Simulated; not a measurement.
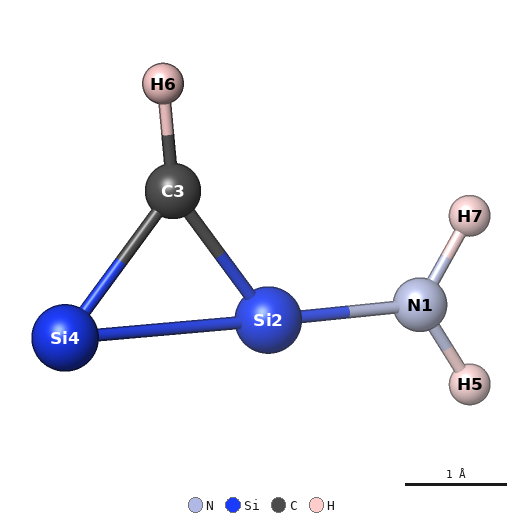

Orthographic view. Depth is shown by fading: the farther an atom, the more it takes the colour of the background. The computed structure is the end point of a PBE-D4/def2-SVP optimisation. No frequency run is at hand to confirm it as a minimum.

Write a Z-matrix (Å, degrees) in the order of the atom numbers, with these reference atoms: 2 to 1; 3 to 2, 1; 4 to 3, 2, 1; 5 to 1, 2, 3; 6 to 3, 2, 1; 7 to 1, 5, 2.

```
N  
Si   1   1.713
C    2   1.763   1   127.1
Si   3   1.847   2    78.9   1  -179.9
H    1   1.021   2   122.8   3   180.0
H    3   1.103   2   148.2   1     0.1
H    1   1.023   5   113.5   2  -179.9
```

Run time: the run behind this (7 atoms in its input) took 13 s (wall time) on 2 threads of Arm Neoverse V1. The host was shared with other jobs. The program was a development build.
